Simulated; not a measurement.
# BPd3C (built on the sites of a database entry of AlPt3C): a soft mode frozen in, part 2 of 2

Which phase does BPd3C (built on the sites of a database entry of AlPt3C) fall into along its unstable mode, and how much energy does it gain?

DFT PBEsol, scalar-relativistic, plane waves, PAW.

So far, highest frequency on the path or at a solved wavevector (cm⁻¹): step 2 (response at finite wavevector) 712. Also lowest frequency on the path (cm⁻¹): step 2 -295.

The structure was built from a prototype and need not be the compound's stable phase.

### Step 6. Relaxation from the frozen mode

Starting from the lowest point found, all atoms and the cell are let go, so that strain and other modes of the same symmetry can join in.

The input, input.yaml:

```yaml
crystal:
  lattice:
    - [4.0038716247, 0.0, 0.0]
    - [0.0, 4.0038716247, 0.0]
    - [0.0, 0.0, 8.0077432494]
  atoms:
    - { symbol: B, position: [0.1357425051, -0.0634860591, 0.5] }
    - { symbol: B, position: [-0.1357425051, 0.0634860591, 0.0] }
    - { symbol: Pd, position: [0.0, 0.5, 0.25] }
    - { symbol: Pd, position: [0.0, 0.5, 0.75] }
    - { symbol: Pd, position: [0.5, 0.0, 0.25] }
    - { symbol: Pd, position: [0.5, 0.0, 0.75] }
    - { symbol: Pd, position: [0.5104020457, 0.4951350177, 0.0] }
    - { symbol: Pd, position: [0.4895979543, 0.5048649823, 0.5] }
    - { symbol: C, position: [0.5, 0.5, 0.25] }
    - { symbol: C, position: [0.5, 0.5, 0.75] }
kpoints:
  mp_grid: { grid: [8, 8, 4] }
hamiltonian:
  xc: pbesol
scf:
  occupations: { method: methfessel_paxton, width: 0.15 }
output:
  forces: true
  stress: true
  eigenvalues: true
relax:
  adjacent_minimum: "off"
  f_tol: 0.002
  max_steps: 120
  cell: { stress_tol: 0.03 }
```

On the command line:

```sh
dft run input.yaml --threads 8 --pin off --max-ram 14336MiB --backend cpu --events-out ev --progress --plain --runs-dir out
```

Numbers of over 12 decimals in the logs are rounded to 6 here.

Log:

```text
[...]
Crystal: 10 atoms, lattice volume = 128.372 Å³
Basis set: ecut = 420 eV, 2475 PW (Γ), exchange–correlation on 54×54×108 points (8 copies of the dense FFT grid, shifted against one another)
Bands: 74, of which v1, the nominal top of the filled ones, is band 61 counted from 1 (60 counted from 0)
Symmetry: 4 space group operations
[...]
k-points: 102 of 256
[...]
SCF iter   1: F=—  HF=-42230.496423 eV  |F-HF|=—  |Δ(HF+E_count)|=         —  Δρ=1.35e-2  dr2=3.28e-1  ethr=1.77e-3  ⟨swp⟩=5.2  Hψ=27287  notcnv=0
[...]
SCF iter   7: F=-42230.414286 eV  HF=-42230.414286 eV  |F-HF|=4.05e-8  |Δ(HF+E_count)|=   1.50e-7  S|Δr|=    0.00e0  Δρ=6.96e-6  dr2=8.69e-8  ethr=8.20e-11  ⟨swp⟩=7.7  Hψ=30038  notcnv=0
SCF 1 converged in 7 iterations: F = -42230.414286 eV  dr2 = 8.69e-8
[...]
relax step   1: F+E_penalty+E_count = -42230.41428586 eV  Δ(F+E_penalty+E_count) = +0.000e0 eV  max|allowed force component| = 9.946e-1 eV/Å  Δτ_max = 0.0000 Å  P = +3.419 GPa  Ω = 128.372 Å³  (7 SCF iters, dr2 threshold 1.00e-7 eV, accepted)
Crystal: 10 atoms, lattice volume = 132.287 Å³
Basis set: ecut = 420 eV, 2587 PW (Γ), exchange–correlation on 54×54×108 points (8 copies of the dense FFT grid, shifted against one another)
[...]
iter 1 solved again at ethr=1.22e-4 eV; its pass at ethr=3.10e-3 eV (dr2=1.48e-1 eV) is discarded
[...]
SCF iter   7: F=-42230.981528 eV  HF=-42230.981528 eV  |F-HF|=4.85e-8  |Δ(HF+E_count)|=   1.34e-7  S|Δr|=    0.00e0  Δρ=8.36e-6  dr2=1.41e-7  ethr=8.20e-10  ⟨swp⟩=5.2  Hψ=25345  notcnv=0
SCF 2 converged in 7 iterations: F = -42230.981528 eV  dr2 = 1.41e-7
relax step   2: F+E_penalty+E_count = -42230.98152791 eV  Δ(F+E_penalty+E_count) = -5.672e-1 eV  max|allowed force component| = 1.024e0 eV/Å  Δτ_max = 0.1953 Å  P = -0.283 GPa  Ω = 132.287 Å³  energy of the carried Pulay correction = -3.788e-3 eV  (7 SCF iters, dr2 threshold 1.00e-6 eV, accepted)
Crystal: 10 atoms, lattice volume = 134.578 Å³
Basis set: ecut = 420 eV, 2605 PW (Γ), exchange–correlation on 54×54×108 points (8 copies of the dense FFT grid, shifted against one another)
[...]
SCF iter   7: F=-42231.528234 eV  HF=-42231.528234 eV  |F-HF|=1.20e-7  |Δ(HF+E_count)|=   2.73e-7  S|Δr|=    0.00e0  Δρ=1.09e-5  dr2=2.37e-7  ethr=8.20e-10  ⟨swp⟩=5.1  Hψ=26454  notcnv=0
SCF 3 converged in 7 iterations: F = -42231.528234 eV  dr2 = 2.37e-7
relax step   3: F+E_penalty+E_count = -42231.52823387 eV  Δ(F+E_penalty+E_count) = -5.467e-1 eV  max|allowed force component| = 7.421e-1 eV/Å  Δτ_max = 0.1950 Å  P = -0.625 GPa  Ω = 134.578 Å³  energy of the carried Pulay correction = -5.952e-3 eV  (7 SCF iters, dr2 threshold 1.00e-6 eV, accepted)
[... from here on, the SCF cycles and remarks between the steps are left out ...]
relax step   4: F+E_penalty+E_count = -42232.06906264 eV  Δ(F+E_penalty+E_count) = -5.408e-1 eV  max|allowed force component| = 6.894e-1 eV/Å  Δτ_max = 0.2000 Å  P = +0.040 GPa  Ω = 136.295 Å³  energy of the carried Pulay correction = -7.548e-3 eV  (6 SCF iters, dr2 threshold 1.00e-6 eV, accepted)
relax step   5: F+E_penalty+E_count = -42232.12581636 eV  Δ(F+E_penalty+E_count) = -5.675e-2 eV  max|allowed force component| = 7.792e-1 eV/Å  Δτ_max = 0.1968 Å  P = +0.600 GPa  Ω = 138.515 Å³  energy of the carried Pulay correction = -9.584e-3 eV  (7 SCF iters, dr2 threshold 1.00e-6 eV, accepted)
relax step   6: F+E_penalty+E_count = -42232.35238068 eV  Δ(F+E_penalty+E_count) = -2.266e-1 eV  max|allowed force component| = 4.112e-1 eV/Å  Δτ_max = 0.2000 Å  P = -2.027 GPa  Ω = 138.670 Å³  energy of the carried Pulay correction = -9.725e-3 eV  (7 SCF iters, dr2 threshold 1.00e-6 eV, accepted)
relax step   7: F+E_penalty+E_count = -42232.43118287 eV  Δ(F+E_penalty+E_count) = -7.880e-2 eV  max|allowed force component| = 8.144e-2 eV/Å  Δτ_max = 0.1736 Å  P = +0.622 GPa  Ω = 135.317 Å³  energy of the carried Pulay correction = -6.642e-3 eV  (7 SCF iters, dr2 threshold 1.00e-6 eV, accepted)
relax step   8: F+E_penalty+E_count = -42232.45099480 eV  Δ(F+E_penalty+E_count) = -1.981e-2 eV  max|allowed force component| = 2.463e-1 eV/Å  Δτ_max = 0.1034 Å  P = +0.011 GPa  Ω = 134.844 Å³  energy of the carried Pulay correction = -6.200e-3 eV  (6 SCF iters, dr2 threshold 1.00e-6 eV, accepted)
relax step   9: F+E_penalty+E_count = -42232.44686621 eV  Δ(F+E_penalty+E_count) = +4.129e-3 eV  max|allowed force component| = 2.227e-1 eV/Å  Δτ_max = 0.1507 Å  P = +0.376 GPa  Ω = 133.366 Å³  energy of the carried Pulay correction = -4.812e-3 eV  (7 SCF iters, dr2 threshold 1.00e-6 eV, rejected (line search))
relax step  10: F+E_penalty+E_count = -42232.47084854 eV  Δ(F+E_penalty+E_count) = -1.985e-2 eV  max|allowed force component| = 3.789e-2 eV/Å  Δτ_max = 0.0754 Å  P = -0.067 GPa  Ω = 134.234 Å³  energy of the carried Pulay correction = -5.629e-3 eV  (9 SCF iters, accepted)
relax step  11: F+E_penalty+E_count = -42232.47320995 eV  Δ(F+E_penalty+E_count) = -2.361e-3 eV  max|allowed force component| = 1.597e-2 eV/Å  Δτ_max = 0.0248 Å  P = -0.058 GPa  Ω = 134.098 Å³  energy of the carried Pulay correction = -5.501e-3 eV  (6 SCF iters, dr2 threshold 2.87e-7 eV, accepted)
relax step  12: F+E_penalty+E_count = -42232.47326609 eV  Δ(F+E_penalty+E_count) = -5.615e-5 eV  max|allowed force component| = 2.053e-2 eV/Å  Δτ_max = 0.0138 Å  P = -0.157 GPa  Ω = 134.082 Å³  energy of the carried Pulay correction = -5.486e-3 eV  (5 SCF iters, dr2 threshold 8.87e-8 eV, accepted)
relax step  13: F+E_penalty+E_count = -42232.47360576 eV  Δ(F+E_penalty+E_count) = -3.397e-4 eV  max|allowed force component| = 1.737e-2 eV/Å  Δτ_max = 0.0047 Å  P = +0.261 GPa  Ω = 133.753 Å³  energy of the carried Pulay correction = -5.176e-3 eV  (5 SCF iters, dr2 threshold 2.30e-7 eV, accepted)
relax step  14: F+E_penalty+E_count = -42232.47362027 eV  Δ(F+E_penalty+E_count) = -1.451e-5 eV  max|allowed force component| = 1.834e-3 eV/Å  Δτ_max = 0.0044 Å  P = -0.010 GPa  Ω = 133.973 Å³  energy of the carried Pulay correction = -5.384e-3 eV  (5 SCF iters, dr2 threshold 2.80e-7 eV, accepted)
relax step  15: F+E_penalty+E_count = -42232.53276519 eV  Δ(F+E_penalty+E_count) = -5.914e-2 eV  max|allowed force component| = 5.115e-3 eV/Å  Δτ_max = 0.0000 Å  P = +0.694 GPa  Ω = 133.973 Å³  stress off target by 1.90e0 GPa  SCF on the basis re-selected at this cell (its energy is not comparable with the rows above)  (8 SCF iters)
relax step  16: F+E_penalty+E_count = -42232.55056726 eV  Δ(F+E_penalty+E_count) = -1.780e-2 eV  max|allowed force component| = 2.293e-2 eV/Å  Δτ_max = 0.0525 Å  P = +0.060 GPa  Ω = 134.173 Å³  energy of the carried Pulay correction = -2.094e-4 eV  (6 SCF iters, dr2 threshold 1.00e-6 eV, accepted)
relax step  17: F+E_penalty+E_count = -42232.55421829 eV  Δ(F+E_penalty+E_count) = -3.651e-3 eV  max|allowed force component| = 1.759e-2 eV/Å  Δτ_max = 0.0321 Å  P = +0.180 GPa  Ω = 134.133 Å³  energy of the carried Pulay correction = -1.577e-4 eV  (6 SCF iters, dr2 threshold 1.00e-6 eV, accepted)
relax step  18: F+E_penalty+E_count = -42232.55470000 eV  Δ(F+E_penalty+E_count) = -4.817e-4 eV  max|allowed force component| = 1.095e-2 eV/Å  Δτ_max = 0.0080 Å  P = -0.054 GPa  Ω = 134.290 Å³  energy of the carried Pulay correction = -3.081e-4 eV  (5 SCF iters, dr2 threshold 4.88e-7 eV, accepted)
relax step  19: F+E_penalty+E_count = -42232.55476216 eV  Δ(F+E_penalty+E_count) = -6.216e-5 eV  max|allowed force component| = 3.410e-3 eV/Å  Δτ_max = 0.0012 Å  P = +0.002 GPa  Ω = 134.245 Å³  energy of the carried Pulay correction = -2.663e-4 eV  (5 SCF iters, dr2 threshold 1.14e-8 eV, accepted)
relax step  20: F+E_penalty+E_count = -42232.55475654 eV  Δ(F+E_penalty+E_count) = +5.622e-6 eV  max|allowed force component| = 2.005e-3 eV/Å  Δτ_max = 0.0017 Å  P = +0.009 GPa  Ω = 134.252 Å³  energy of the carried Pulay correction = -2.732e-4 eV  (5 SCF iters, dr2 threshold 7.27e-10 eV, accepted)
relax step  21: F+E_penalty+E_count = -42232.55475840 eV  Δ(F+E_penalty+E_count) = -1.860e-6 eV  max|allowed force component| = 1.928e-4 eV/Å  Δτ_max = 0.0006 Å  P = +0.000 GPa  Ω = 134.252 Å³  energy of the carried Pulay correction = -2.730e-4 eV  (5 SCF iters, dr2 threshold 2.51e-10 eV, accepted)
relax step  22: F+E_penalty+E_count = -42232.55558565 eV  Δ(F+E_penalty+E_count) = -8.273e-4 eV  max|allowed force component| = 4.138e-4 eV/Å  Δτ_max = 0.0000 Å  P = +0.006 GPa  Ω = 134.252 Å³  stress off target by 4.19e-2 GPa  SCF on the basis re-selected at this cell (its energy is not comparable with the rows above)  (6 SCF iters)
relax step  23: F+E_penalty+E_count = -42232.55560419 eV  Δ(F+E_penalty+E_count) = -1.854e-5 eV  max|allowed force component| = 3.808e-4 eV/Å  Δτ_max = 0.0023 Å  P = +0.001 GPa  Ω = 134.254 Å³  energy of the carried Pulay correction = -9.304e-7 eV  (6 SCF iters, dr2 threshold 4.39e-9 eV, accepted)
[...]
SCF iter   4: F=-42232.555591 eV  HF=-42232.555591 eV  |F-HF|=7.28e-12  |Δ(HF+E_count)|=  3.64e-11  S|Δr|=    0.00e0  Δρ=1.00e-7  dr2=6.48e-12  ethr=1.00e-12  ⟨swp⟩=3.0  Hψ=25346  notcnv=0
SCF 24 converged in 4 iterations: F = -42232.555591 eV  dr2 = 6.48e-12
relax step  24: F+E_penalty+E_count = -42232.55559093 eV  Δ(F+E_penalty+E_count) = +1.326e-5 eV  max|allowed force component| = 3.968e-4 eV/Å  Δτ_max = 0.0000 Å  P = +0.001 GPa  Ω = 134.254 Å³  stress off target by 3.53e-3 GPa  SCF on the basis re-selected at this cell (its energy is not comparable with the rows above)  (4 SCF iters)
basis re-selected at this cell: Δ(F+E_penalty+E_count) = +1.326e-5 eV, ΔP = +0.000 GPa vs the last step (what re-selecting the basis moved, of the pressure what is left beyond the Pulay correction that the steps carried, after the strain that the cell walked since its last selection, with what the two solves' SCF thresholds leave and, on support functions, any second-order correction that the steps lacked; it is no m [...]
SCF converged after 4 iterations
[...]
Free energy (F): -42232.555591 eV
[...]
Internal energy: -42232.555642 eV  (E = F + TS)
E sigma→0 (E₀):  -42232.555604 eV
Entropy (-TS):   0.000051 eV (0.005 meV/atom)
Fermi energy:    15.206620 eV
[...]
--- Forces (eV/Å), atoms counted from 1 ---
  atom   1  B      0.00007193    -0.00039681     0.00000000
  atom   2  B     -0.00007193     0.00039681     0.00000000
  atom   3  Pd     0.00000000     0.00000000    -0.00000000
  atom   4  Pd     0.00000000     0.00000000     0.00000000
  atom   5  Pd     0.00000000    -0.00000000     0.00000000
  atom   6  Pd     0.00000000    -0.00000000     0.00000000
  atom   7  Pd     0.00005731    -0.00008269     0.00000000
  atom   8  Pd    -0.00005731     0.00008269     0.00000000
  atom   9  C     -0.00000000     0.00000000     0.00000000
  atom  10  C     -0.00000000     0.00000000     0.00000000
  max |Σ_I F_I| component: 4.07e-20 eV/Å
--- Stress (GPa, compression-positive) ---
        0.003442      -0.000674      -0.000000
       -0.000674      -0.001396       0.000000
       -0.000000       0.000000       0.000491
  P = ⅓ Tr σ = 0.0008 GPa (0.008 kbar)
--- Band table (eV; the first three rows and the last of 102) ---
  k-point 0: bands = [... 57 lower, 13.4445, 13.6298, 13.8966, 14.5438, 14.6211, 15.2006, 16.2836, 16.4541, ... 9 higher]
  k-point 1: bands = [... 57 lower, 13.6399, 13.6659, 13.9737, 14.5603, 14.6114, 15.3971, 16.0109, 16.5125, ... 9 higher]
  k-point 2: bands = [... 57 lower, 13.6763, 13.9472, 13.9472, 14.6311, 14.6311, 15.6520, 15.6520, 16.8545, ... 9 higher]
  k-point 101: bands = [... 57 lower, 13.2659, 14.3818, 14.3818, 15.7757, 15.7757, 16.1788, 16.1788, 17.1080, ... 9 higher]
--- Relaxed structure (21 steps of the walk, 20 accepted, 3 SCFs on fresh bases) ---
  F+E_penalty+E_count = -42232.55559093 eV   max|allowed force component| = 3.968e-4 eV/Å   (the final SCF, on the basis selected at the relaxed cell)
  cell:  # Å, volume = 134.2542 Å³
    - [4.245314, -0.501881, 0.0]
    - [-0.501881, 4.158206, 0.0]
    - [0.0, 0.0, 7.715310]
  atoms:
    - { symbol: B, position: [0.226635, -0.162616, 0.5] }
    - { symbol: B, position: [-0.226635, 0.162616, 0] }
    - { symbol: Pd, position: [-6.938893903907228e-18, 0.5, 0.25] }
    - { symbol: Pd, position: [-6.938893903907228e-18, 0.5, 0.75] }
    - { symbol: Pd, position: [0.500000, -6.938893903907228e-18, 0.25] }
    - { symbol: Pd, position: [0.500000, -6.938893903907228e-18, 0.75] }
    - { symbol: Pd, position: [0.629054, 0.634888, 0] }
    - { symbol: Pd, position: [0.370946, 0.365112, 0.5] }
    - { symbol: C, position: [0.500000, 0.5, 0.25] }
    - { symbol: C, position: [0.500000, 0.5, 0.75] }
```

It took 2.7 min on 8 threads of Arm Neoverse V2, shared host; peak memory 1.2 GiB; 21 min of CPU time.

Relaxation path (22 of 24):

```csv
step,energy less that of the first step (eV),largest force component (eV/Å),pressure (GPa),volume (Å³)
1,0.0000,0.9946,3.42,128.37
2,-0.5672,1.0239,-0.28,132.29
3,-1.1139,0.7421,-0.62,134.58
4,-1.6548,0.6894,0.04,136.29
5,-1.7115,0.7792,0.60,138.52
6,-1.9381,0.4112,-2.03,138.67
8,-2.0367,0.2463,0.01,134.84
9,-2.0326,0.2227,0.38,133.37
10,-2.0566,0.0379,-0.07,134.23
11,-2.0589,0.0160,-0.06,134.10
12,-2.0590,0.0205,-0.16,134.08
13,-2.0593,0.0174,0.26,133.75
14,-2.0593,0.0018,-0.01,133.97
15*,-2.1185,0.0051,0.69,133.97
16,-2.1363,0.0229,0.06,134.17
17,-2.1399,0.0176,0.18,134.13
19,-2.1405,0.0034,0.00,134.25
20,-2.1405,0.0020,0.01,134.25
21,-2.1405,0.0002,0.00,134.25
22*,-2.1413,0.0004,0.01,134.25
23,-2.1413,0.0004,0.00,134.25
24*,-2.1413,0.0004,0.00,134.25
```

Relaxation steps marked * repeat the geometry before them on a plane-wave basis chosen anew for their cell, so energy and pressure can jump there. Other such steps can lie between the rows shown. Relaxation step 9 was tried and not accepted.

The run keeps the 4 symmetry operations that it works with, so distortions that break them were not tested.

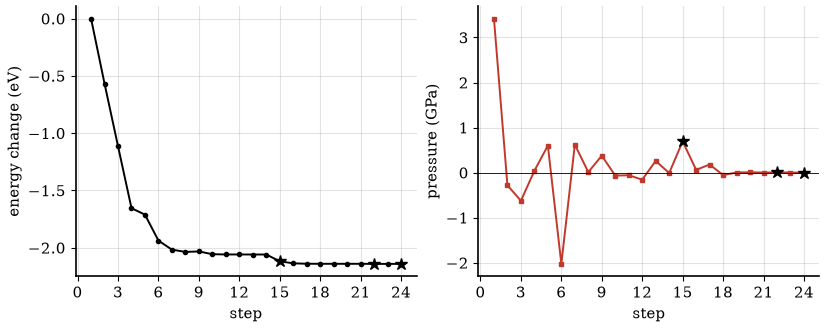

Energy and pressure along the relaxation. Stars mark steps on a basis chosen anew.

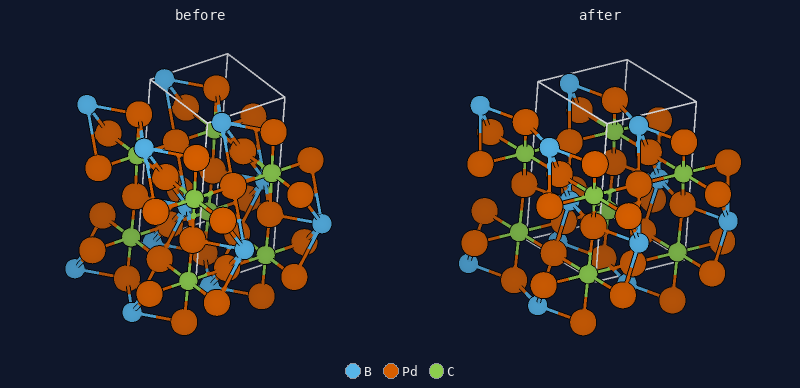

The structure before and after the relaxation, drawn at the same scale.

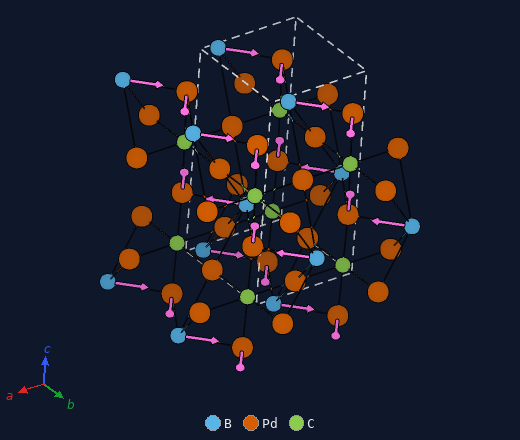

Displacements in the relaxation, exaggerated, measured against the changing cell; the longest in the cell stands for 0.68 Å. 2×2×1 cells are drawn. Some periodic images of atoms are drawn too.

| cell as run | before | after | change |
| --- | --- | --- | --- |
| a (Å) | 4.004 | 4.275 | +6.8 % |
| b (Å) | 4.004 | 4.188 | +4.6 % |
| c (Å) | 8.008 | 7.715 | -3.7 % |
| γ (°) | 90.00 | 103.62 | +15.1 % |
| volume (Å³/atom) | 12.84 | 13.43 | +4.6 % |

The atoms that moved most (Å, as changes of fractional coordinates times the final cell):

| atom | dx | dy | dz | length |
| --- | --- | --- | --- | --- |
| Pd7 | 0.434 | 0.522 | 0.000 | 0.678 |
| Pd8 | -0.434 | -0.522 | 0.000 | 0.678 |
| B1 | 0.436 | -0.458 | 0.000 | 0.632 |
| B2 | -0.436 | 0.458 | 0.000 | 0.632 |

The relaxed structure:

```xyz
10
Lattice="4.2453 -0.5019 0.0000 -0.5019 4.1582 0.0000 0.0000 0.0000 7.7153" Properties=species:S:1:pos:R:3 pbc="T T T"
B     1.0438   -0.7899    3.8577
B    -1.0438    0.7899    0.0000
Pd   -0.2509    2.0791    1.9288
Pd   -0.2509    2.0791    5.7865
Pd    2.1227   -0.2509    1.9288
Pd    2.1227   -0.2509    5.7865
Pd    2.3519    2.3243    0.0000
Pd    1.3915    1.3320    3.8577
C     1.8717    1.8282    1.9288
C     1.8717    1.8282    5.7865
```

This step gave:

```yaml
pressure: 8.46e-4 GPa
volume_per_atom: 13.43 Å³
```

The distorted start has space group P2_1/m; the relaxation ends in P2_1/m.

### Step 7. The phases reached

The phases reached along the modes that were followed are set side by side.

Energies are those of the first relaxation, on the mesh of the frozen mode; space group, volume and gap are those of the last relaxation. Phases, by row:

| mode frozen in | space group | energy from parent (meV/atom) | volume (Å³/atom) | gap on mesh (eV) | lowest zone-centre optical mode (cm⁻¹) | largest shift (Å) |
| --- | --- | --- | --- | --- | --- | --- |
| parent | Pm-3m | 0 | 12.84 | 0 | – | – |
| q = (0, 0, 0), 295i cm⁻¹ | P4mm | -298.4 | 13.9 | 0 | 28.8 | 0.963 |
| q = (0, 0, 0), 295i cm⁻¹ | R3m | -230.2 | 13.98 | 0 | -67.2 | 0.846 |
| q = (0, 0, 0), 295i cm⁻¹ | Amm2 | -493.6 | 13.23 | 0 | 58.7 | 0.924 |
| q = (0, 0, -0.5), 281i cm⁻¹ | Cmcm | -229.3 | 13.57 | 0 | – | 1.522 |
| q = (0, 0, -0.5), 281i cm⁻¹ | P4/mmm | -284.5 | 14.11 | 0 | -111.1 | 1.974 |
| q = (0, 0, -0.5), 281i cm⁻¹ | P2_1/m | -307.6 | 13.43 | 0 | – | 1.309 |

### Step 8. Results

```yaml
unstable_mode_of_the_parent: q = (0, 0, -0.5), 280i cm⁻¹
depth_at_the_lowest_point_sampled: 93.5 meV/atom
largest_atomic_shift_at_that_point: 0.6 Å
space_group_reached_within_0p01_a: P2_1/m
energy_gained_over_the_parent_first_relaxation_on_the_mesh_of_the_frozen_mode: 308 meV/atom
volume_per_atom_phase_reached: 13.4 Å³
```

What this shows: Along this mode the structure falls into P2_1/m, 308 meV/atom below the parent. At the parent's cell the well is 93.54 meV/atom deep on the steps tried, with its lowest point at a shift of 0.6 Å. That is the last step tried, so the steps alone don't bracket the bottom of the well. Relaxing atoms and cell changes the gain by +214.11 meV/atom against the lowest step (energies at zero smearing). Most of the total comes from this relaxation. The modes of the phase reached were not computed on this path. Of the 6 patterns followed to their end from this parent, this one ends 186 meV/atom above the lowest, Amm2. Each path keeps the symmetry of its pattern, so a lower phase may lie along a pattern not tried. The q mesh stands for a supercell only 8.0 Å across, so branches between the solved wavevectors are rough. With no gap, or one that is small against the smearing, the frequencies hang on the k mesh and the smearing, most of all near Kohn anomalies. The phonon runs are without spin polarisation, although the cell has an odd electron count. A phonon run warned that its eigensolver left some bands unconverged in a pass. The starting cell was built on a prototype and not taken from a measurement, so the phase need not exist.

[Logs are printed without paths, hosts, clocks, repeated set-up lines and the standing remarks that a program may print on its own settings, such as how far it seeks lower states.]

[Hosts, paths, dates, database ids (printed as entryN), source tags and the programs' standing remarks are cut or masked in the printed files.]
